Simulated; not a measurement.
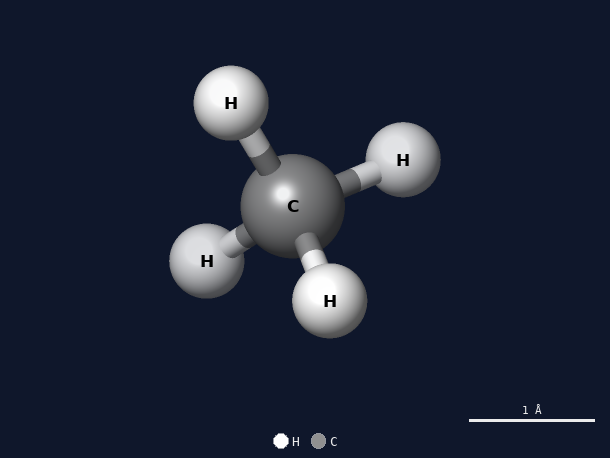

The picture shows a molecular structure as a ball-and-stick model. Every bond is drawn as one stick, whatever its order.

Identify the structure.

The molecule is CH4. The point group is Td. Coordination: 1 C tetrahedral.

The parts below concern this one geometry. Atoms keep their numbers from picture to picture. The computed structure is the end point of a PBE0-D4/def2-TZVP optimisation.

**Geometry**

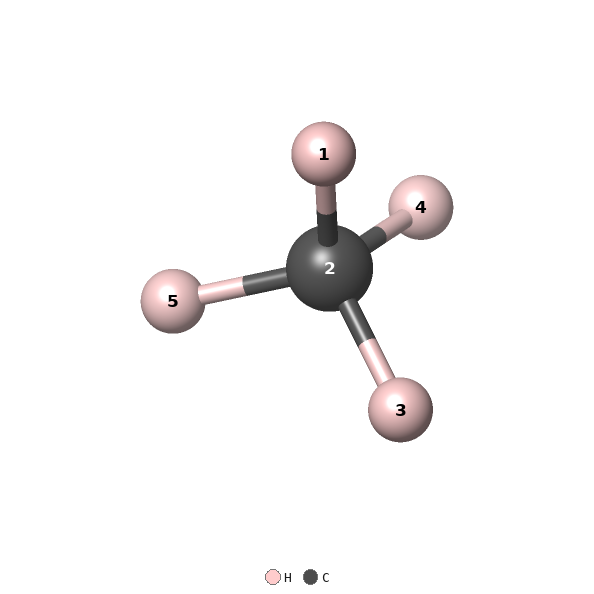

The atoms are numbered.

Estimate the angles H1–C2–H3.

```tsv
angle	degrees
H1–C2–H3	109.5
```

**Electronic properties**

Method: RKS PBE0-D4/def2-TZVPP.

Question: Give the LUMO energy (Kohn–Sham orbital) at this level.

Answer: 1.70 eV.

Question: What is the HOMO energy (Kohn–Sham orbital)?

Answer: −10.98 eV.

**Charges**

The questions are on Mulliken charges. Method: RKS PBE0-D4/def2-TZVP.

List the Mulliken charges.

```csv
atom,value (e)
H1,0.13
C2,−0.53
H3,0.13
H4,0.13
H5,0.13
```

**Vibrations**

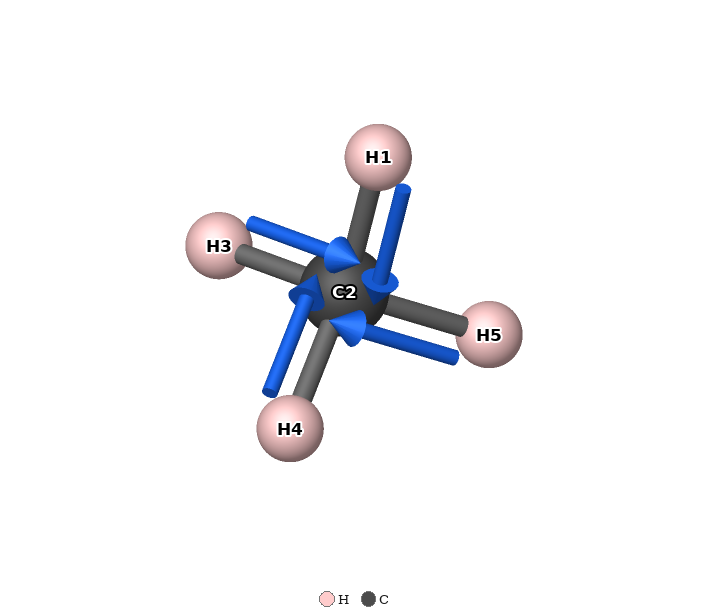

The arrows show one normal mode. Harmonic vibrations computed with RKS PBE0-D4/def2-TZVP at a stationary point of the same level.

Question: Describe the motion.

Answer: Mostly in-phase stretching of 4 C–H bonds.

Question: Estimate its harmonic wavenumber.

Answer: 3046 cm⁻¹; it is mode 6 of 9 counted from the lowest.

Mulliken values depend strongly on the basis set and can even reverse the polarity of a bond.

Wall-clock times with 5 atoms in the input: PBE0-D4/def2-TZVPP, 0.25 s; PBE0-D4/def2-TZVP relaxation, 0.75 s; PBE0-D4/def2-TZVP vibrational analysis, 1.4 s. They ran on 4 threads of Arm Neoverse V1. Launch command: `dft run in.yaml --threads 4 --pin off --events-out ev --progress --plain --max-ram 9574MiB`. This isn't a like-for-like benchmark. The hosts were shared, so the times are rough. The program was a development build.
